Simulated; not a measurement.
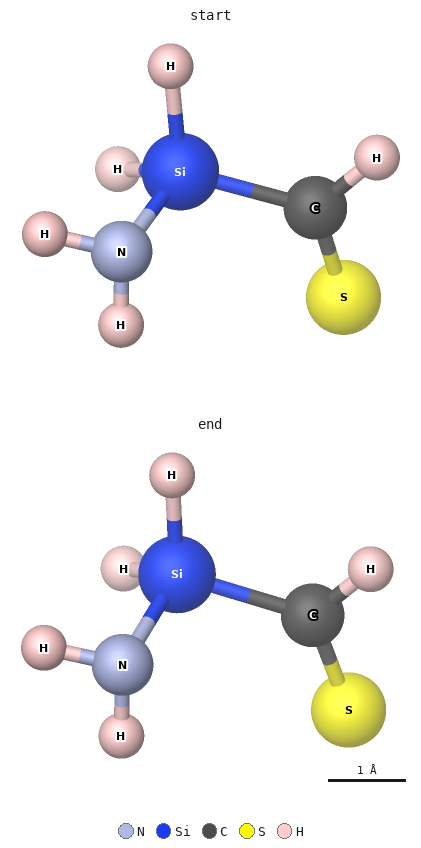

The structure of CH5NSSi before (top) and after (bottom) a relaxation, at one scale.

A ball-and-stick model, seen at a tilt.

The run prepares an end point of a later path (hydrogen shift) calculation, from a guessed geometry.

All numbers below come from RKS r2SCAN-D4/STO-3G. Settings: no spin polarisation; force threshold 0.02 eV/Å; at most 50 steps.

**Describe what moved and what it gained.**

The largest move after the best rigid fit is that of an H atom, 0.16 Å. Largest moves by element: H 0.16 Å, N 0.13 Å, S 0.10 Å, Si 0.10 Å, C 0.07 Å. Among the contacts that change: N–Si 1.640 → 1.797 Å, H–Si 1.522 → 1.448 Å, C–H 1.164 → 1.112 Å, H–N 1.026 → 1.056 Å. Among the angles between lasting bonds that change: N–Si–H 105.1° → 113.7°, Si–N–H 112.9° → 106.6°, Si–C–S 120.5° → 126.1°. After 7 accepted moves (8 points after the start) the energy has fallen by 13.8 kcal/mol. Largest force component: 5.3 eV/Å at the start, 0.011 eV/Å at the end. The line search rejected the trial step at point 3 of the run.

Limits of the set-up: STO-3G is a minimal basis, so the numbers are rough.

Run time: the r2SCAN-D4/STO-3G relaxation behind this (9 atoms in its input) took 33 s of wall time on one thread of Arm Neoverse V1, with a peak memory of 0.16 GiB. Command: `dft run input.yaml --threads 1 --pin off --max-ram 2048MiB --backend cpu --events-out ev --progress --plain --runs-dir out`. The host was shared, and the program was a development build.
